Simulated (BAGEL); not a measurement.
# HF/3-21G (density fitting with qzvpp-jkfit) run of AlH2ClO (SMILES [OH][AlH][Cl])

What is the electronic atomisation energy of AlH2ClO at HF/3-21G (density fitting with qzvpp-jkfit)? 

The results are computed with BAGEL 1.2.2.

17 further runs of the same task are left out: 4 that didn't finish, 13 set aside as unsound or not needed.

## (1) Starting point

AlH2ClO: 5 atoms, total charge 0, spin state singlet. SMILES: `[OH][AlH][Cl]`. The shape is that of a PBE0-D4/def2-TZVP optimisation. This is one conformer, not always the lowest.

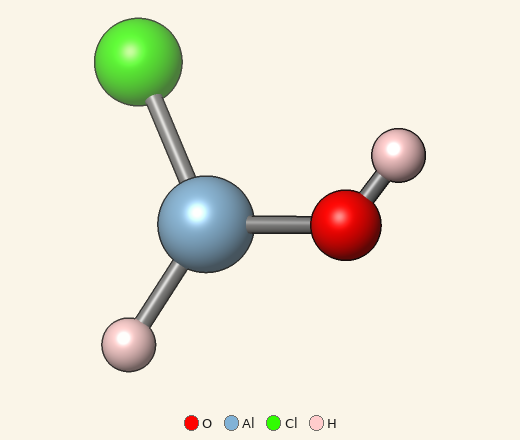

The structure, seen from a chosen angle (oxygen red, aluminium light blue, chlorine green, hydrogen pink).

## (2) The energy at HF/3-21G (density fitting with qzvpp-jkfit)

input.json reads:

```json
{ "bagel": [

{
  "title": "molecule",
  "basis": "3-21g",
  "df_basis": "qzvpp-jkfit",
  "angstrom": true,
  "geometry": [
    { "atom": "O", "xyz": [      -1.110100,       0.370900,      -0.514400 ] },
    { "atom": "Al", "xyz": [       0.431000,       0.184900,       0.137500 ] },
    { "atom": "Cl", "xyz": [       1.114900,      -1.725400,       0.662800 ] },
    { "atom": "H", "xyz": [      -1.719500,      -0.349100,      -0.669500 ] },
    { "atom": "H", "xyz": [       1.333500,       1.445000,       0.342200 ] }
  ]
},

{
  "title": "hf",
  "charge": 0
},

{
  "title": "print",
  "file": "orbitals.molden",
  "orbitals": true
}

]}
```

Command:

```bash
$ BAGEL_NUM_THREADS=1 BAGEL input.json > input.out
```

What it wrote:

```text
* using 1 threads per process

  ===============================================================
  ===============================================================

  *** Geometry ***

  { "atom" : "O", "xyz" : [     -2.097785,      0.700899,     -0.972075 ] },
  { "atom" : "Al", "xyz" : [      0.814472,      0.349410,      0.259837 ] },
  { "atom" : "Cl", "xyz" : [      2.106856,     -3.260533,      1.252510 ] },
  { "atom" : "H", "xyz" : [     -3.249384,     -0.659703,     -1.265172 ] },
  { "atom" : "H", "xyz" : [      2.519950,      2.730654,      0.646664 ] },

  Number of auxiliary basis functions:      369

  Since a DF basis is specified, we compute 2- and 3-index integrals:
    o Being stored without compression. Storage requirement is 0.004 GB

  Number of basis functions:       39
  Number of electrons      :       40

    * METHOD: MOLECULE                             0.09

  *** RHF ***

  === Nuclear Repulsion ===
   129.3015907697

      * DIIS with orbital gradients will be used.

  === RHF iteration (3-21g) ===
      0       -773.47729644          0.03379703           0.02
      1       -773.56830621          0.02170966           0.02
      2       -773.61432909          0.00150325           0.02
      3       -773.61484838          0.00035819           0.02
      4       -773.61489449          0.00006482           0.02
      5       -773.61489603          0.00001343           0.02
      6       -773.61489609          0.00000327           0.02
      7       -773.61489610          0.00000070           0.02
      8       -773.61489610          0.00000030           0.02
      9       -773.61489610          0.00000007           0.02
     10       -773.61489610          0.00000002           0.02
     11       -773.61489610          0.00000001           0.02
    * SCF iteration converged.

    * Permanent dipole moment:
           (    0.455970,    -0.235006,     0.215709) a.u.

    * METHOD: HF                                   0.27

    * METHOD: PRINT                                0.00

  ===============================================================
```

Wall time 0.48 s (1 thread of Arm Neoverse V1, shared host).

## (3) The Al atom

calc.json reads:

```json
{ "bagel" : [

{
  "title" : "molecule",
  "basis" : "3-21g",
  "df_basis" : "qzvpp-jkfit",
  "angstrom" : "true",
  "geometry" : [
    { "atom" : "Al", "xyz" : [    0.000000,    0.000000,    0.000000 ] }
  ]
},
{ "title" : "uhf", "nopen" : 1 },
{ "title" : "print", "file" : "orbitals.molden", "orbitals" : "true" }

]}
```

Run the same way, it converges to -240.55102 Eh (log not shown).

## (4) The Cl atom, same level

input.json reads:

```json
{ "bagel" : [

{
  "title" : "molecule",
  "basis" : "3-21g",
  "df_basis" : "qzvpp-jkfit",
  "angstrom" : true,
  "geometry" : [
    { "atom" : "Cl", "xyz" : [       0.000000,       0.000000,       0.000000 ] }
  ]
},

{ "title" : "uhf", "nopen" : 1 },

{ "title" : "print", "file" : "orbitals.molden", "orbitals" : true }

]}
```

Command:

```bash
$ BAGEL_NUM_THREADS=1 BAGEL input.json > input.out
```

What it wrote:

```text
* using 1 threads per process

  ===============================================================
  ===============================================================

  *** Geometry ***

  { "atom" : "Cl", "xyz" : [      0.000000,      0.000000,      0.000000 ] },

  Number of auxiliary basis functions:      128

  Since a DF basis is specified, we compute 2- and 3-index integrals:
    o Being stored without compression. Storage requirement is 0.000 GB

  Number of basis functions:       13
  Number of electrons      :       17

    * METHOD: MOLECULE                             0.02

  *** Open-shell HF ***

  === Nuclear Repulsion ===
     0.0000000000

      * DIIS with orbital gradients will be used.

  === UHF iteration (3-21g) ===
      0       -457.27445058          0.00939305           0.00
      1       -457.27633333          0.00180507           0.00
      2       -457.27647994          0.00051423           0.00
      3       -457.27650229          0.00009817           0.00
      4       -457.27650422          0.00003124           0.00
      5       -457.27650457          0.00000276           0.00
      6       -457.27650459          0.00000045           0.00
      7       -457.27650459          0.00000018           0.00
      8       -457.27650459          0.00000001           0.00
      9       -457.27650459          0.00000000           0.00
    * SCF iteration converged.

    * S^2 (UHF) is 0.7504

    * Permanent dipole moment:
           (   -0.000000,    -0.000000,    -0.000000) a.u.

    * METHOD: UHF                                  0.03

    * METHOD: PRINT                                0.00

  ===============================================================
```

Wall time 0.18 s (1 thread of Arm Neoverse V1, shared host).

## (5) The H atom at the same level

hf.json reads:

```json
{ "bagel": [

{
  "title": "molecule",
  "basis": "3-21g",
  "df_basis": "qzvpp-jkfit",
  "angstrom": "true",
  "geometry": [
    { "atom": "H", "xyz": [       0.000000,       0.000000,       0.000000 ] }
  ]
},

{
  "title": "uhf",
  "nopen": 1
},

{
  "title": "print",
  "file": "orbitals.molden",
  "orbitals": "true"
}

]}
```

Run the same way, it converges to -0.49620 Eh (log not shown).

## (6) The O atom at the same level

input.json reads:

```json
{ "bagel" : [

{
  "title" : "molecule",
  "basis" : "3-21g",
  "df_basis" : "qzvpp-jkfit",
  "angstrom" : true,
  "geometry" : [
    { "atom" : "O", "xyz" : [    0.000000,    0.000000,    0.000000 ] }
  ]
},
{ "title" : "uhf", "nopen" : 2 },
{ "title" : "print", "file" : "orbitals.molden", "orbitals" : true }

]}
```

Run the same way, it converges to -74.39351 Eh (log not shown).

## (7) Outcome

Level: HF/3-21G (density fitting with qzvpp-jkfit).

| quantity | value |
| --- | --- |
| molecule: total energy | -773.61490 Eh |
| molecule: dipole moment | 1.41 D |
| molecule: HOMO energy | -12.43 eV |
| molecule: LUMO energy | 1.88 eV |
| molecule: HOMO–LUMO gap | 14.31 eV |
| Al atom: total energy | -240.55102 Eh |
| Al atom: dipole moment | 0.00 D |
| Al atom: ⟨S²⟩ | 0.750 |
| Cl atom: total energy | -457.27650 Eh |
| Cl atom: dipole moment | 0.00 D |
| Cl atom: ⟨S²⟩ | 0.750 |
| H atom: total energy | -0.49620 Eh |
| H atom: dipole moment | 0.00 D |
| H atom: ⟨S²⟩ | 0.750 |
| O atom: total energy | -74.39351 Eh |
| O atom: dipole moment | 0.00 D |
| O atom: ⟨S²⟩ | 2.001 |
| electronic atomisation energy | 10.925 eV |

**Reading.** Taking the molecule apart into free atoms costs 10.92 eV (252 kcal/mol), before zero-point energy and without spin-orbit coupling. Hartree–Fock lacks the correlation of the bonding pairs, which as a rule makes this value much too low; in minimal bases other errors can mask that. The basis has no polarisation functions, which makes bonds too weak.
